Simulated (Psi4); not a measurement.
# Single-point calculation of SiH₅ (charge −1)

- system: SiH₅, charge −1
- method: AQCC/def2-TZVPD, RHF (Psi4 1.11)

The geometry comes from this level: GFN2-xTB.

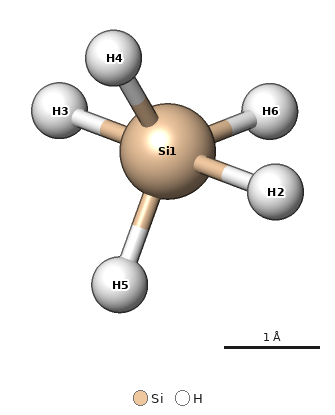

Fig. 1: The structure (ball-and-stick view, seen at a tilt; atoms are numbered from 1 in the order of the input).

### The input (job.json)
```
{
 "schema_name": "qcschema_input",
 "schema_version": 1,
 "molecule": {
  "schema_name": "qcschema_molecule",
  "schema_version": 2,
  "symbols": ["Si", "H", "H", "H", "H", "H"],
  "geometry": [-0.00045353, 0.00043464, 0.0027779, -0.03758665, -0.01472097, 3.09898077, 0.04117713, 0.01485325, -3.10376178, 2.81688245, 0.02239325, 0.03628274, -1.43156203, 2.42848704, -0.00495108, -1.38843848, -2.45144722, -0.02932855],
  "molecular_charge": -1,
  "molecular_multiplicity": 1,
  "fix_com": true,
  "fix_orientation": true
 },
 "driver": "energy",
 "model": {
  "method": "aqcc",
  "basis": "def2-TZVPD"
 },
 "keywords": {
  "scf_type": "pk",
  "freeze_core": true,
  "guess": "core",
  "orbital_optimizer_package": "ooo",
  "maxiter": 60
 }
}
```

Launched with:
```bash
psi4 --qcschema job.json -n 1 --memory 1600MB
```

### What the program printed
```
Psi4 1.11 release

   => Loading Basis Set <=

    Name: DEF2-TZVPD
    Role: ORBITAL
    Keyword: BASIS

         ---------------------------------------------------------
                                   SCF
                              RHF Reference
                        1 Threads,   1525 MiB Core
         ---------------------------------------------------------

  ==> Geometry <==

    Molecular point group: c1
    Full point group: C1

    Geometry (in Bohr), charge = -1, multiplicity = 1:

       Center              X                  Y                   Z               Mass
    ------------   -----------------  -----------------  -----------------  -----------------
         SI          -0.000453530000     0.000434640000     0.002777900000    27.976926534650
         H           -0.037586650000    -0.014720970000     3.098980770000     1.007825032230
         H            0.041177130000     0.014853250000    -3.103761780000     1.007825032230
         H            2.816882450000     0.022393250000     0.036282740000     1.007825032230
         H           -1.431562030000     2.428487040000    -0.004951080000     1.007825032230
         H           -1.388438480000    -2.451447220000    -0.029328550000     1.007825032230

  Running in c1 symmetry.

  Rotational constants: A =      2.50746  B =      1.91805  C =      1.91688 [cm^-1]
  Rotational constants: A =  75171.80032  B =  57501.65951  C =  57466.68410 [MHz]
  Nuclear repulsion =   26.139781456709677

  Charge       = -1
  Multiplicity = 1
  Electrons    = 20
  Nalpha       = 10
  Nbeta        = 10

  ==> Algorithm <==

  SCF Algorithm Type is PK.
  DIIS enabled.
  MOM disabled.
  Fractional occupation disabled.
  Guess Type is CORE.
  Energy threshold   = 1.00e-08
  Density threshold  = 1.00e-08
  Integral threshold = 1.00e-12

  ==> Primary Basis <==

  Basis Set: DEF2-TZVPD
    Blend: DEF2-TZVPD
    Number of shells: 40
    Number of basis functions: 88
    Number of Cartesian functions: 94
    Spherical Harmonics?: true
    Max angular momentum: 3

  ==> Integral Setup <==

  Using in-core PK algorithm.
   Calculation information:
      Number of atoms:                   6
      Number of AO shells:              40
      Number of primitives:             64
      Number of atomic orbitals:        94
      Number of basis functions:        88

      Integral cutoff                 1.00e-12
      Number of threads:                 1

  Performing in-core PK
  Using 15338972 doubles for integral storage.
  We computed 336412 shell quartets total.
  Whereas there are 336610 unique shell quartets.

  ==> DiskJK: Disk-Based J/K Matrices <==

    J tasked:                  Yes
    K tasked:                  Yes
    wK tasked:                  No
    Memory [MiB]:             1144
    Schwarz Cutoff:          1E-12

  Minimum eigenvalue in the overlap matrix is 2.5172232440E-04.
  Reciprocal condition number of the overlap matrix is 3.2779198331E-05.
    Using symmetric orthogonalization.

  ==> Pre-Iterations <==

  SCF Guess: Core (One-Electron) Hamiltonian.

   -------------------------------------------------------
    Irrep   Nso     Nmo     Nalpha   Nbeta   Ndocc  Nsocc
   -------------------------------------------------------
     A         88      88      10      10      10       0
   -------------------------------------------------------
    Total      88      88      10      10      10       0
   -------------------------------------------------------

  ==> Iterations <==

                        Total Energy        Delta E     RMS |[F,P]|

   @RHF iter   1:  -240.02855357201071   -2.40029e+02   1.49882e-01 ODA
   @RHF iter   2:  -256.49662833613604   -1.64681e+01   7.42024e-02 ODA
   @RHF iter   3:  -291.41860714503025   -3.49220e+01   1.64557e-02 ADIIS+DIIS
   @RHF iter   4:  -291.41860714503025    0.00000e+00   1.91306e-02 ADIIS+DIIS
   @RHF iter   5:  -291.72606777925660   -3.07461e-01   5.29606e-03 ADIIS+DIIS
   @RHF iter   6:  -291.76696522557273   -4.08974e-02   6.23802e-04 ADIIS+DIIS
   @RHF iter   7:  -291.76815792648108   -1.19270e-03   1.37963e-04 ADIIS+DIIS
   @RHF iter   8:  -291.76821032871800   -5.24022e-05   8.81114e-06 DIIS
   @RHF iter   9:  -291.76821166038525   -1.33167e-06   3.32208e-06 DIIS
   @RHF iter  10:  -291.76821193176181   -2.71377e-07   8.38167e-07 DIIS
   @RHF iter  11:  -291.76821195179281   -2.00310e-08   3.11593e-07 DIIS
   @RHF iter  12:  -291.76821195465277   -2.85996e-09   1.09685e-07 DIIS
   @RHF iter  13:  -291.76821195501145   -3.58682e-10   1.81823e-08 DIIS
   @RHF iter  14:  -291.76821195501975   -8.29914e-12   3.86326e-09 Converged
  Energy and wave function converged.

  ==> Post-Iterations <==

    Orbital Energies [Eh]
    ---------------------

    Doubly Occupied:

       1A    -68.553238     2A     -5.895216     3A     -4.003206
       4A     -4.003200     5A     -4.001336     6A     -0.502307
       7A     -0.272837     8A     -0.272754     9A     -0.245170
      10A     -0.093491

    Virtual:

      11A      0.224331    12A      0.283931    13A      0.283961
      14A      0.304361    15A      0.304422    16A      0.315424
      17A      0.315450    18A      0.324797    19A      0.330563
      20A      0.410583    21A      0.449529    22A      0.449619
      23A      0.462650    24A      0.499998    25A      0.500022
      26A      0.503449    27A      0.507089    28A      0.509160
      29A      0.509208    30A      0.575343    31A      0.575592
      32A      0.582063    33A      0.610265    34A      0.610294
      35A      0.631547    36A      0.745139    37A      0.759113
      38A      0.759180    39A      0.770797    40A      0.771004
      41A      0.771337    42A      0.771456    43A      0.785494
      44A      0.813661    45A      0.912967    46A      1.048876
      47A      1.065993    48A      1.066196    49A      1.240749
      50A      1.425322    51A      1.461107    52A      1.461144
      53A      1.550069    54A      1.550198    55A      1.610427
      56A      1.610566    57A      1.611475    58A      1.611626
      59A      1.668294    60A      1.703020    61A      1.838786
      62A      1.974659    63A      1.974755    64A      1.989415
      65A      2.121129    66A      2.121527    67A      2.272218
      68A      2.272759    69A      2.411650    70A      2.493374
      71A      2.493401    72A      2.650425    73A      2.650941
      74A      2.651548    75A      2.827182    76A      2.935283
      77A      2.935767    78A      3.047305    79A      3.338133
      80A      3.358968    81A      3.480510    82A      3.536836
      83A      3.537333    84A      3.674053    85A      7.049238
      86A      7.117545    87A      7.117763    88A     11.780164

    Final Occupation by Irrep:
              A
    DOCC [    10 ]
    NA   [    10 ]
    NB   [    10 ]

  @RHF Final Energy:  -291.76821195501981

   => Energetics <=

    Nuclear Repulsion Energy =             26.1397814567096773
    One-Electron Energy =                -460.1304771813290699
    Two-Electron Energy =                 142.2224837695995916
    Total Energy =                       -291.7682119550198081

Computation Completed

Properties will be evaluated at   0.000000,   0.000000,   0.000000 [a0]

Properties computed using the SCF density matrix

 Multipole Moments:

 ------------------------------------------------------------------------------------
     Multipole            Electronic (a.u.)      Nuclear  (a.u.)        Total (a.u.)
 ------------------------------------------------------------------------------------

 L = 1.  Multiply by 2.5417464519 to convert [e a0] to [Debye]
 Dipole X            :          0.0050282           -0.0058770           -0.0008488
 Dipole Y            :         -0.0055924            0.0056503            0.0000579
 Dipole Z            :         -0.0244484            0.0361127            0.0116643
 Magnitude           :                                                    0.0116953

 ------------------------------------------------------------------------------------

	total time  =          1 seconds =       0.02 minutes
 MINTS: Wrapper to libmints.

   Calculation information:
      Number of threads:                 1
      Number of atoms:                   6
      Number of AO shells:              40
      Number of SO shells:              40
      Number of primitives:             64
      Number of atomic orbitals:        94
      Number of basis functions:        88

      Number of irreps:                  1
      Integral cutoff                 1.00e-12
      Number of functions per irrep: [  88 ]

 OEINTS: Overlap, kinetic, potential, dipole, and quadrupole integrals
         stored in file 35.

      Computing two-electron integrals...done
      Computed 7239396 non-zero two-electron integrals.
        Stored in file 33.

        ==> Transform all two-electron integrals <==

	Presorting SO-basis two-electron integrals.
	Sorting File: SO Ints (nn|nn) nbuckets = 1
	Constructing frozen core operators
	Starting first half-transformation.
	Sorting half-transformed integrals.
	First half integral transformation complete.
	Starting second half-transformation.
	Two-electron integral transformation complete.

	total time  =          1 seconds =       0.02 minutes

        **********************************************************
        *                                                        *
        *                   CCSD Integral Sort                   *
        *                                                        *
        **********************************************************

        CC integral sort will use                    434.53 mb

        Number of (ab|cd) temporary files:                2
        Number of (ab|ci) temporary files:                3
        Starting temporary file number:                 270

        Initial sort........done.

        Sort (IJ|KL)........done.
        Sort (IJ|KA) 1/2....done.
        Sort (IJ|KA) 2/2....done.
        Sort (IA|JB)........done.
        Sort (IJ|AB)........done.
        Sort (IA|BC) 1/3....done.
        Sort (IA|BC) 2/3....done.
        Sort (IA|BC) 3/3....done.
        Sort (AB|CD) 1/2....done.
        Sort (AB|CD) 2/2....done.

	total time  =          1 seconds =       0.02 minutes

        *******************************************************
        *                                                     *
        *                        AQCC                         *
        *         Averaged Quadratic Coupled Cluster          *
        *                                                     *
        *                                                     *
        *******************************************************

  ==> Input parameters <==

        Freeze core orbitals?                 yes
        Use frozen natural orbitals?           no
        r_convergence:                  1.000e-07
        e_convergence:                  1.000e-06
        Number of DIIS vectors:                 8
        Number of frozen core orbitals:         5
        Number of active occupied orbitals:     5
        Number of active virtual orbitals:     78
        Number of frozen virtual orbitals:      0

  ==> Memory <==

        available memory =                           1525.88 mb
        minimum memory requirements for QCISD =         3.59 mb
        (T) algorithm:                                  2.40 mb (low-memory)
        memory requirements for QCISD(T) =              2.40 mb

  ==> Define tiling <==

        v(ab,cd) diagrams will be evaluated in   1 blocks.
        v(ab,ci) diagrams will be evaluated in   1 blocks over ov2.
        v(ab,ci) diagrams will be evaluated in   1 blocks over ov.

  Allocate cpu memory (    76.01 mb).....done.
  Initialize cpu memory..................done.

  Begin AQCC iterations

   Iter  DIIS          Energy       d(Energy)          |d(T)|     time
      0   0 1   -0.1705179483   -0.1705179483    0.2527581950        0
      1   1 1   -0.1963429442   -0.0258249959    0.0531819119        0
      2   2 1   -0.2049200433   -0.0085770991    0.0187245589        0
      3   3 1   -0.2060739101   -0.0011538668    0.0043062247        0
      4   4 1   -0.2061284252   -0.0000545151    0.0017075139        0
      5   5 1   -0.2061381429   -0.0000097177    0.0004957017        1
      6   6 1   -0.2061389362   -0.0000007933    0.0001632288        0
      7   7 1   -0.2061390206   -0.0000000844    0.0000534396        0
      8   8 1   -0.2061390291   -0.0000000084    0.0000232998        0
      9   8 2   -0.2061390307   -0.0000000016    0.0000106245        0
     10   8 3   -0.2061390310   -0.0000000003    0.0000044470        0
     11   8 4   -0.2061390311   -0.0000000001    0.0000014763        0
     12   8 5   -0.2061390311   -0.0000000000    0.0000004910        0
     13   8 6   -0.2061390311   -0.0000000000    0.0000001463        0
     14   8 7   -0.2061390311   -0.0000000000    0.0000000529        0

  AQCC iterations converged!

  AQCC variational energy:      -0.206139031064
  AQCC transition energy:       -0.206139030653

        OS SCS-MP2 correlation energy:          -0.180413805206
        SS SCS-MP2 correlation energy:          -0.006724370221
        SCS-MP2 correlation energy:             -0.187138175428
      * SCS-MP2 total energy:                 -291.955350130447

        OS MP2 correlation energy:              -0.150344837672
        SS MP2 correlation energy:              -0.020173110664
        MP2 correlation energy:                 -0.170517948336
      * MP2 total energy:                     -291.938729903356

        OS AQCC correlation energy:             -0.184064353704
        SS AQCC correlation energy:             -0.022074676949
        AQCC correlation energy:                -0.206139031064
      * AQCC total energy:                    -291.974350986084

  Total time for AQCC iterations:       0.44 s (user)
                                        0.50 s (system)
                                           1 s (total)

  Time per iteration:                   0.03 s (user)
                                        0.04 s (system)
                                        0.07 s (total)

	total time  =          1 seconds =       0.02 minutes

    Psi4 run time: 0:00:05.25
```

### File result.json
```
{
 "driver": "energy",
 "model": {
  "method": "aqcc",
  "basis": "def2-TZVPD"
 },
 "success": true,
 "return_result": -291.9743509860841,
 "properties": {
  "calcinfo_nbasis": 88,
  "calcinfo_nmo": 88,
  "calcinfo_nalpha": 10,
  "calcinfo_nbeta": 10,
  "calcinfo_natom": 6,
  "nuclear_repulsion_energy": 26.139781456709677,
  "return_energy": -291.9743509860841,
  "scf_one_electron_energy": -460.13047718132907,
  "scf_two_electron_energy": 142.2224837695996,
  "scf_dipole_moment": [-0.0008488481092451261, 5.787982882821119e-05, 0.011664292562381592],
  "scf_total_energy": -291.7682119550198,
  "scf_iterations": 14,
  "mp2_same_spin_correlation_energy": -0.02017311066385627,
  "mp2_opposite_spin_correlation_energy": -0.15034483767190032,
  "mp2_singles_energy": 0.0,
  "mp2_doubles_energy": -0.1705179483357566,
  "mp2_correlation_energy": -0.1705179483357566,
  "mp2_total_energy": -291.9387299033556
 }
}
```

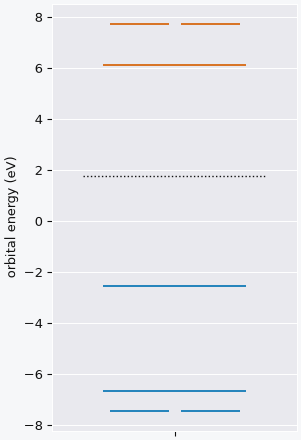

Fig. 2: Orbital energies near the frontier (SCF reference); the dotted line parts filled from empty levels, and levels within 0.02 eV of each other stand side by side. Highest filled −2.54 eV, lowest empty 6.10 eV, 8.64 eV apart.

### Key numbers

| quantity | value |
| --- | --- |
| outcome | converged |
| total energy | −291.974351 hartree |
| SCF energy | −291.768212 hartree |
| MP2 energy | −291.938730 hartree |
| correlation energy | −0.206139 hartree |
| basis functions | 88 |
| HOMO of the SCF reference | −2.54 eV |
| LUMO of the SCF reference | 6.10 eV |
| hardware | 1 thread of Intel Xeon (Granite Rapids), 176 GiB of memory available, shared host |
| wall time | 6 s |
| peak memory | 0.58 GiB |

### Remarks

Settings chosen away from the usual ones: guess set to core; orbital_optimizer_package set to ooo.
